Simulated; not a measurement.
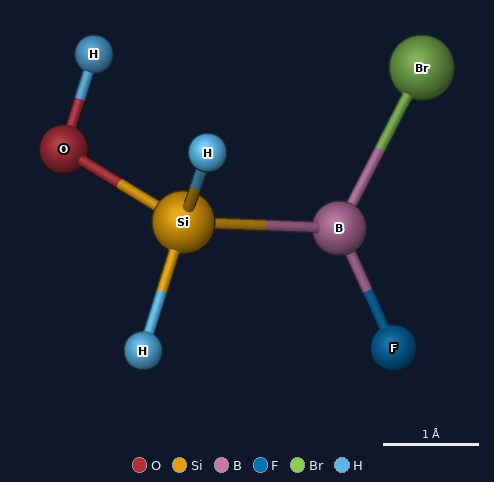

This is the input geometry for a relaxation of BSiH3OBrF (coarse preliminary run). Style: ball-and-stick. Shown at a tilt.

The start comes from a force field.

Level of theory: RKS PBE-D4/def2-SVP.

Input file:
```yaml
crystal:
  periodic: [false, false, false]
  atoms:
    - {symbol: O, position_ang: [-0.234500, -0.067800, 1.828900]}
    - {symbol: Si, position_ang: [0.545000, -0.418600, 0.367100]}
    - {symbol: B, position_ang: [-0.595000, 0.027100, -1.174100]}
    - {symbol: F, position_ang: [-0.883300, -0.997100, -2.092000]}
    - {symbol: Br, position_ang: [-1.157400, 1.904300, -1.466100]}
    - {symbol: H, position_ang: [-0.301500, 0.983000, 1.834200]}
    - {symbol: H, position_ang: [1.830600, 0.349800, 0.300900]}
    - {symbol: H, position_ang: [0.888300, -1.837700, 0.345200]}
basis:
  gaussian: {orbitals: def2-SVP}
hamiltonian: {xc: pbe, dispersion: d4}
relax: {f_tol: 0.03, max_steps: 200}
```

Command:
```bash
dft run in.yaml --threads 4 --pin off --events-out ev --progress --plain --max-ram 10444MiB
```

Question: Where does the relaxation end?

Answer: The largest move after the best rigid fit is that of Br5, 0.76 Å. Largest moves by element: Br 0.76 Å, F 0.65 Å, H 0.52 Å, O 0.45 Å, Si 0.11 Å, B 0.10 Å. Among the contacts that change: B3–F4 1.405 → 1.326 Å, O1–H6 1.053 → 0.976 Å, Si2–B3 1.968 → 2.036 Å, Si2–H8 1.460 → 1.503 Å. Bond angles that change, for instance: Si2–O1–H6 103.9° → 112.5°, Si2–B3–F4 117.7° → 125.6°, F4–B3–Br5 122.4° → 117.2°. Among other motions, groups turn about O1–Si2 by about 45°, Si2–B3 by about 45°. After 14 accepted moves (15 points after the start) the energy has fallen by 0.453 eV. Largest force component: 3 eV/Å at the start, 0.028 eV/Å at the end. The line search rejected the trial step at point 10 of the run, counted from 0.

The structure at the end:

```xyz
8

O     0.0077    0.3052    1.7762
Si    0.6263   -0.4724    0.4159
B    -0.5024    0.0434   -1.1981
F    -0.4866   -0.5642   -2.3761
Br   -1.6747    1.5874   -1.0094
H    -0.5407    1.0795    1.5470
H     2.0577   -0.0809    0.1263
H     0.6050   -1.9549    0.6623
```

After the run, drawn alike:

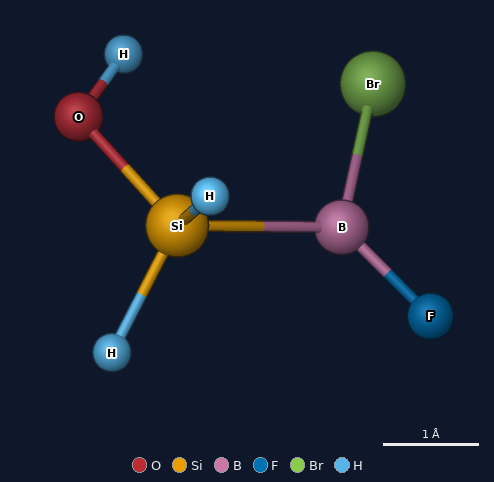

Time and hardware: the run behind this (8 atoms in its input) needed 22 s (wall time) on 4 threads of Arm Neoverse V1. The host was shared, so the time is rough. The program was a development build.
